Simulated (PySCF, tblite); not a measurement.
# C₂HF₃O₂: protonation, part 3 of 3

tblite 0.8.0 and PySCF 2.14.0. Atoms count from 0. The steps go on from the part before.

### Step 14. Relaxing the molecule at PBE0-D3(BJ)/def2-SVP

This step treats C₂H₂F₃O₂+, `O=C([OH2+])C(F)(F)F`.

The job: settings as JSON, then the geometry in Å.

```
{"job": {"xc": "PBE0", "basis": "def2-SVP", "d3": "d3bj", "grid": 1, "kind": "geom"}, "charge": 1, "multiplicity": 1}
O      0.472755     0.889120    -1.492739
C      0.286799     0.207742    -0.584223
O      1.273564    -0.914207    -0.309212
C     -0.868239     0.112022     0.473879
F     -1.330900     1.307182     0.732565
F     -1.817290    -0.671367     0.004324
F     -0.372173    -0.434904     1.589308
H      2.103581    -0.878500    -0.848012
H      1.384688    -1.245400     0.617748
```

What it wrote:

```text
step   0  E = -526.13110810  max force = 0.014384
step   1  E = -526.13146571  max force = 0.007162
step   2  E = -526.13210427  max force = 0.006636
step   3  E = -526.13229005  max force = 0.002407
step   4  E = -526.13230289  max force = 0.002144
step   5  E = -526.13231268  max force = 0.000862
step   6  E = -526.13231652  max force = 0.001275
step   7  E = -526.13231096  max force = 0.001881
step   8  E = -526.13231321  max force = 0.000961
step   9  E = -526.13232017  max force = 0.000601
step  10  E = -526.13232405  max force = 0.001134
step  11  E = -526.13232986  max force = 0.000954
step  12  E = -526.13233230  max force = 0.000197
optimisation converged
```

Wall time 43 s (1 thread of Arm Neoverse V2, shared host).

The steps of the relaxation:

| step | energy from step 0 (eV) | largest force component (eV/Å) |
| --- | --- | --- |
| 0 | 0.0000 | 0.7397 |
| 1 | -0.0097 | 0.3683 |
| 2 | -0.0271 | 0.3412 |
| 3 | -0.0322 | 0.1238 |
| 4 | -0.0325 | 0.1102 |
| 5 | -0.0328 | 0.0443 |
| 6 | -0.0329 | 0.0656 |
| 7 | -0.0327 | 0.0967 |
| 8 | -0.0328 | 0.0494 |
| 9 | -0.0330 | 0.0309 |
| 10 | -0.0331 | 0.0583 |
| 11 | -0.0332 | 0.0491 |
| 12 | -0.0333 | 0.0101 |

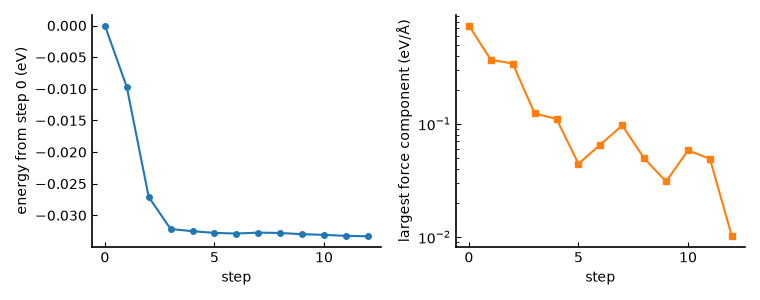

Energy and largest force along the relaxation.

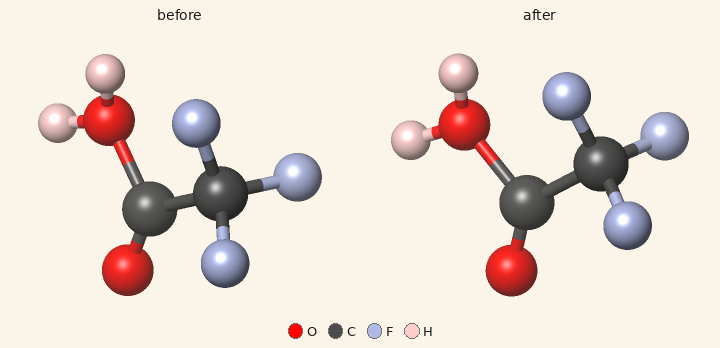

Before and after, at one scale.

Close pairs (by a distance rule), those that changed most:

```csv
bond,before (Å),after (Å),change (Å)
C1–O2,1.519,1.559,+0.039
C1–C3,1.569,1.554,-0.015
C3–F4,1.307,1.298,-0.010
C3–F5,1.317,1.307,-0.010
O2–H8,0.991,0.981,-0.009
O2–H7,0.990,0.981,-0.009
C3–F6,1.338,1.330,-0.008
O0–C1,1.151,1.149,-0.002
```

The next job starts from the end point, and lists it.

| at the end point | value |
| --- | --- |
| point group (found at 0.08 Å tolerance) | C1 |
| rotational constants (GHz, main isotopes) | 3.700, 2.417, 1.965 |

### Step 15. Harmonic vibrations (C₂H₂F₃O₂+, O=C([OH2+])C(F)(F)F): PBE0-D3(BJ)/def2-SVP

The job: settings as JSON, then the geometry in Å.

```
{"job": {"xc": "PBE0", "basis": "def2-SVP", "d3": "d3bj", "grid": 2, "kind": "hessian"}, "charge": 1, "multiplicity": 1}
O      0.196668     1.115564    -1.353487
C      0.157828     0.319496    -0.526214
O      1.421592    -0.572202    -0.333846
C     -0.917183    -0.186129     0.475694
F     -1.674201     0.816160     0.801216
F     -1.595235    -1.139734    -0.107262
F     -0.279482    -0.667828     1.538342
H      2.220255    -0.314756    -0.842852
H      1.602051    -0.999867     0.530873
```

What it wrote:

```text
coarse grid: 8848 points
cycle   1  E = -525.7533815496  dE =  1.800e+00  |g| = 1.242e+00  |ddm| = 3.243e+00
cycle   2  E = -524.8519590184  dE =  9.014e-01  |g| = 2.573e+00  |ddm| = 2.502e+00
cycle   3  E = -526.0247716619  dE = -1.173e+00  |g| = 3.846e-01  |ddm| = 1.794e+00
cycle   4  E = -526.0489542328  dE = -2.418e-02  |g| = 1.310e-01  |ddm| = 3.320e-01
cycle   5  E = -526.0520350231  dE = -3.081e-03  |g| = 1.352e-02  |ddm| = 8.778e-02
cycle   6  E = -526.0520664842  dE = -3.146e-05  |g| = 4.959e-03  |ddm| = 1.274e-02
cycle   7  E = -526.0520710378  dE = -4.554e-06  |g| = 1.526e-03  |ddm| = 3.910e-03
final grid: 90392 points
cycle   8  E = -526.1323418573  dE = -1.354e-05  |g| = 1.214e-02  |ddm| = 1.861e-02
cycle   9  E = -526.1322633992  dE =  7.846e-05  |g| = 2.393e-02  |ddm| = 2.238e-02
cycle  10  E = -526.1323678111  dE = -1.044e-04  |g| = 2.576e-03  |ddm| = 1.567e-02
cycle  11  E = -526.1323690360  dE = -1.225e-06  |g| = 1.516e-04  |ddm| = 1.711e-03
cycle  12  E = -526.1323690394  dE = -3.470e-09  |g| = 5.442e-05  |ddm| = 1.321e-04
cycle  13  E = -526.1323690399  dE = -5.133e-10  |g| = 1.851e-05  |ddm| = 5.318e-05
cycle  14  E = -526.1323690400  dE = -5.309e-11  |g| = 6.382e-06  |ddm| = 1.686e-05
converged SCF energy = -526.1323690400

mode    cm-1
  1      38.5
  2     212.0
  3     239.3
  4     335.4
  5     363.2
  6     392.8
  7     424.5
  8     468.4
  9     518.0
 10     580.2
 11     688.7
 12     725.4
 13     821.7
 14    1004.2
 15    1248.7
 16    1305.5
 17    1377.0
 18    1553.0
 19    2160.3
 20    3608.7
 21    3727.3
ZPE 130.350  H(298)-E 151.364  G(298)-E 48.850 kJ/mol  S 343.83 J/(mol K)
```

It took 2.1 min on 1 thread of Arm Neoverse V2, shared host; peak memory 1.6 GiB.

Zero-point energy 130.35 kJ/mol (xTB gave 114.97).

### Step 16. Single point (C2H2F3O2+, O=C([OH2+])C(F)(F)F): wB97X-D3(BJ)/def2-TZVP

Geometry: PBE0-D3(BJ)/def2-SVP.

The job, as its differences from that of step 15:

```diff
@@ -1,2 +1,2 @@
-{"job": {"xc": "PBE0", "basis": "def2-SVP", "d3": "d3bj", "grid": 2, "kind": "hessian"}, "charge": 1, "multiplicity": 1}
+{"job": {"kind": "sp", "xc": "wB97X", "basis": "def2-TZVP", "d3": "d3bj", "grid": 2}, "charge": 1, "multiplicity": 1}
 O      0.196668     1.115564    -1.353487
```

What it wrote:

```text
coarse grid: 8848 points
cycle   1  E = -526.9731742656  dE =  2.001e+00  |g| = 1.368e+00  |ddm| = 2.435e+00
cycle   2  E = -526.7126553844  dE =  2.605e-01  |g| = 1.988e+00  |ddm| = 1.593e+00
cycle   3  E = -527.3296325775  dE = -6.170e-01  |g| = 2.106e-01  |ddm| = 8.318e-01
cycle   4  E = -527.3355402684  dE = -5.908e-03  |g| = 9.926e-02  |ddm| = 1.278e-01
cycle   5  E = -527.3371412673  dE = -1.601e-03  |g| = 1.576e-02  |ddm| = 5.190e-02
cycle   6  E = -527.3371983923  dE = -5.713e-05  |g| = 4.024e-03  |ddm| = 1.348e-02
cycle   7  E = -527.3372073628  dE = -8.970e-06  |g| = 1.417e-03  |ddm| = 5.942e-03
final grid: 90392 points
cycle   8  E = -527.3464208691  dE = -7.817e-05  |g| = 9.203e-03  |ddm| = 2.689e-02
cycle   9  E = -527.3464192304  dE =  1.639e-06  |g| = 9.631e-03  |ddm| = 6.953e-03
cycle  10  E = -527.3464317465  dE = -1.252e-05  |g| = 1.076e-03  |ddm| = 3.849e-03
cycle  11  E = -527.3464319153  dE = -1.688e-07  |g| = 5.200e-04  |ddm| = 6.142e-04
cycle  12  E = -527.3464319627  dE = -4.742e-08  |g| = 8.625e-05  |ddm| = 2.899e-04
cycle  13  E = -527.3464319656  dE = -2.901e-09  |g| = 3.339e-05  |ddm| = 8.411e-05
converged SCF energy = -527.3464319656
```

Wall time 11 s (1 thread of Arm Neoverse V2, shared host); peak memory 0.73 GiB.

### Step 17. Protonation: wB97X-D3(BJ)/def2-TZVP

This step combines the energies above: geometries from PBE0-D3(BJ)/def2-SVP, zero-point and thermal terms from PBE0-D3(BJ)/def2-SVP.

The job: settings as JSON, then the geometry in Å.

```
{"job": {"kind": "pa", "geom": {"xc": "PBE0", "basis": "def2-SVP", "d3": "d3bj", "grid": 1}, "hess": 1, "level": {"xc": "wB97X", "basis": "def2-TZVP", "d3": "d3bj"}}, "charge": 0, "multiplicity": 1}
O      0.643403     1.123518    -1.175671
C      0.431193     0.196536    -0.454425
O      1.173863    -0.895630    -0.340719
C     -0.772722     0.119834     0.501843
F     -1.553067     1.170176     0.335891
F     -1.478102    -0.982957     0.271796
F     -0.348800     0.092898     1.762462
H      1.922672    -0.806125    -0.951399
```

Output (the driver's rows laid out field by field):

```text
protonation site by site, wB97X-D3(BJ)/def2-TZVP // PBE0-D3(BJ)/def2-SVP

row 1
  formula                 C2H2F3O2
  charge                  1
  multiplicity            1
  smiles                  OC(=[OH+])C(F)(F)F
  kept                    yes
  pieces                  1
  point_group             Cs
  atom                    0
  element                 O
  electronic              743.58
  enthalpy                716.89
  free_energy             684.88
  share_gas               1.0

row 2
  formula                 C2H2F3O2
  charge                  1
  multiplicity            1
  smiles                  O=C([OH2+])C(F)(F)F
  kept                    yes
  pieces                  1
  point_group             C1
  atom                    2
  element                 O
  electronic              643.99
  enthalpy                623.13
  free_energy             594.57
  share_gas               1.508e-16
```

It took 8 min on 1 thread of Arm Neoverse V2, shared host; peak memory 0.73 GiB.

Energy given off on adding a proton (kJ/mol, gas phase, 298 K for the thermal columns):

```
site              product  electronic  enthalpy  free energy
  O0   OC(=[OH+])C(F)(F)F       743.6     716.9        684.9
  O2  O=C([OH2+])C(F)(F)F       644.0     623.1        594.6
```

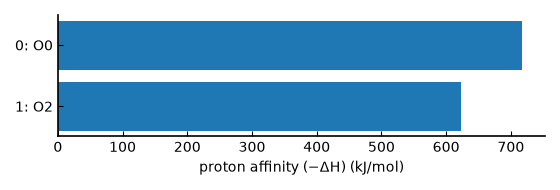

Energy given off on adding a proton, as enthalpies.

### Step 18. Single point (C2HF3O2): LDA/def2-SVPD

Geometry: PBE0-D3(BJ)/def2-SVP.

The job: settings as JSON, then the geometry in Å.

```
{"job": {"kind": "sp", "xc": "LDA", "basis": "def2-SVPD", "grid": 2, "scf": {"level_shift": 0.3, "max_cycle": 100}}, "charge": 0, "multiplicity": 1}
O      0.643403     1.123518    -1.175671
C      0.431193     0.196536    -0.454425
O      1.173863    -0.895630    -0.340719
C     -0.772722     0.119834     0.501843
F     -1.553067     1.170176     0.335891
F     -1.478102    -0.982957     0.271796
F     -0.348800     0.092898     1.762462
H      1.922672    -0.806125    -0.951399
```

What it wrote:

```text
final grid: 85016 points
cycle   1  E = -522.4741643401  dE =  1.465e+00  |g| = 1.356e+00  |ddm| = 3.412e+00
cycle   2  E = -522.1907619366  dE =  2.834e-01  |g| = 2.004e+00  |ddm| = 2.669e+00
cycle   3  E = -522.7747360318  dE = -5.840e-01  |g| = 5.910e-01  |ddm| = 1.142e+00
cycle   4  E = -522.8328464143  dE = -5.811e-02  |g| = 1.887e-01  |ddm| = 4.107e-01
cycle   5  E = -522.8399631690  dE = -7.117e-03  |g| = 3.291e-02  |ddm| = 1.672e-01
cycle   6  E = -522.8402493683  dE = -2.862e-04  |g| = 1.079e-02  |ddm| = 4.811e-02
cycle   7  E = -522.8402780679  dE = -2.870e-05  |g| = 4.224e-03  |ddm| = 1.757e-02
cycle   8  E = -522.8402820653  dE = -3.997e-06  |g| = 1.461e-03  |ddm| = 7.721e-03
cycle   9  E = -522.8402826642  dE = -5.989e-07  |g| = 3.238e-04  |ddm| = 3.708e-03
cycle  10  E = -522.8402827247  dE = -6.053e-08  |g| = 1.443e-04  |ddm| = 1.527e-03
cycle  11  E = -522.8402827368  dE = -1.206e-08  |g| = 1.031e-04  |ddm| = 7.880e-04
cycle  12  E = -522.8402827407  dE = -3.931e-09  |g| = 3.670e-05  |ddm| = 3.891e-04
level shift removed, Fock matrix diagonalised once more
converged SCF energy = -522.8402827407
```

It took 8.3 s on 1 thread of Arm Neoverse V2, shared host.

### Step 19. Single point (C2H2F3O2+, OC(=[OH+])C(F)(F)F): LDA/def2-SVPD

Geometry: PBE0-D3(BJ)/def2-SVP.

The job: settings as JSON, then the geometry in Å.

```
{"job": {"kind": "sp", "xc": "LDA", "basis": "def2-SVPD", "grid": 2, "scf": {"level_shift": 0.3, "max_cycle": 100}}, "charge": 1, "multiplicity": 1}
O     -0.595440     1.358202    -0.886966
C      0.193576     0.406167    -0.634638
O      1.242420     0.224527    -1.301489
C     -0.090943    -0.597195     0.519858
F     -1.244052    -0.224799     1.058684
F     -0.181560    -1.798187     0.017887
F      0.874672    -0.513916     1.393636
H      1.399553     0.871606    -2.023704
H     -1.378290     1.386340    -0.293050
```

What it wrote:

```text
final grid: 90392 points
cycle   1  E = -522.7852529091  dE =  1.888e+00  |g| = 1.257e+00  |ddm| = 3.764e+00
cycle   2  E = -522.6775057756  dE =  1.077e-01  |g| = 1.670e+00  |ddm| = 2.528e+00
cycle   3  E = -523.0754143078  dE = -3.979e-01  |g| = 4.472e-01  |ddm| = 1.202e+00
cycle   4  E = -523.1112848096  dE = -3.587e-02  |g| = 1.139e-01  |ddm| = 3.561e-01
cycle   5  E = -523.1137882866  dE = -2.503e-03  |g| = 2.126e-02  |ddm| = 1.252e-01
cycle   6  E = -523.1139041396  dE = -1.159e-04  |g| = 9.364e-03  |ddm| = 3.340e-02
cycle   7  E = -523.1139206315  dE = -1.649e-05  |g| = 2.284e-03  |ddm| = 1.031e-02
cycle   8  E = -523.1139216507  dE = -1.019e-06  |g| = 9.452e-04  |ddm| = 3.806e-03
cycle   9  E = -523.1139218338  dE = -1.830e-07  |g| = 1.934e-04  |ddm| = 1.189e-03
cycle  10  E = -523.1139218455  dE = -1.173e-08  |g| = 7.272e-05  |ddm| = 3.461e-04
cycle  11  E = -523.1139218476  dE = -2.096e-09  |g| = 2.515e-05  |ddm| = 1.069e-04
level shift removed, Fock matrix diagonalised once more
converged SCF energy = -523.1139218476
```

Wall time 8.8 s (1 thread of Arm Neoverse V2, shared host).

### Step 20. Single point (C₂H₂F₃O₂+, O=C([OH2+])C(F)(F)F): LDA/def2-SVPD

Geometry: PBE0-D3(BJ)/def2-SVP.

The job: settings as JSON, then the geometry in Å.

```
{"job": {"kind": "sp", "xc": "LDA", "basis": "def2-SVPD", "grid": 2, "scf": {"level_shift": 0.3, "max_cycle": 100}}, "charge": 1, "multiplicity": 1}
O      0.196668     1.115564    -1.353487
C      0.157828     0.319496    -0.526214
O      1.421592    -0.572202    -0.333846
C     -0.917183    -0.186129     0.475694
F     -1.674201     0.816160     0.801216
F     -1.595235    -1.139734    -0.107262
F     -0.279482    -0.667828     1.538342
H      2.220255    -0.314756    -0.842852
H      1.602051    -0.999867     0.530873
```

What it wrote:

```text
final grid: 90392 points
cycle   1  E = -522.6839692520  dE =  1.832e+00  |g| = 1.350e+00  |ddm| = 3.576e+00
cycle   2  E = -522.2614974837  dE =  4.225e-01  |g| = 2.225e+00  |ddm| = 2.691e+00
cycle   3  E = -522.9793737831  dE = -7.179e-01  |g| = 6.991e-01  |ddm| = 1.240e+00
cycle   4  E = -523.0606543766  dE = -8.128e-02  |g| = 2.353e-01  |ddm| = 4.526e-01
cycle   5  E = -523.0718780803  dE = -1.122e-02  |g| = 4.523e-02  |ddm| = 1.748e-01
cycle   6  E = -523.0723669708  dE = -4.889e-04  |g| = 1.222e-02  |ddm| = 5.151e-02
cycle   7  E = -523.0724013037  dE = -3.433e-05  |g| = 4.483e-03  |ddm| = 1.688e-02
cycle   8  E = -523.0724049936  dE = -3.690e-06  |g| = 1.911e-03  |ddm| = 5.529e-03
cycle   9  E = -523.0724056976  dE = -7.040e-07  |g| = 3.655e-04  |ddm| = 2.028e-03
cycle  10  E = -523.0724057431  dE = -4.552e-08  |g| = 1.146e-04  |ddm| = 6.544e-04
cycle  11  E = -523.0724057490  dE = -5.908e-09  |g| = 6.267e-05  |ddm| = 2.243e-04
level shift removed, Fock matrix diagonalised once more
converged SCF energy = -523.0724057490
```

Wall time 8.5 s (1 thread of Arm Neoverse V2, shared host).

### Step 21. Outcome

What follows sums up all 3 parts.

| quantity | value |
| --- | --- |
| strongest single infrared mode (GFN2-xTB) | 1848 cm⁻¹, 498 km/mol |
| zero-point energy (GFN2-xTB) | 22.6 kcal/mol |
| rotational constants (main isotopes) | 3.90, 2.52, 2.09 GHz |
| proton affinity (−ΔH), O0 (wB97X-D3(BJ)/def2-TZVP) | 716.9 kJ/mol |
| proton affinity (−ΔH), O2 (wB97X-D3(BJ)/def2-TZVP) | 623.1 kJ/mol |

**Reading.** All 18 modes are real, so the xTB geometry is a minimum. The strongest single mode, at 1848 cm⁻¹, moves mainly C1 and O0. GFN2-xTB is a fitted tight-binding method: band positions and strengths are rough. Its intensities can rank the bands wrongly. Over 12 steps the energy fell by 0.038 eV; of the close pairs, C1–C3 changed most, 1.560 to 1.539 Å (PBE0/def2-SVP). At wB97X-D3(BJ)/def2-TZVP the proton affinity (−ΔH) runs from 623.1 kJ/mol (O2) to 716.9 kJ/mol (O0).
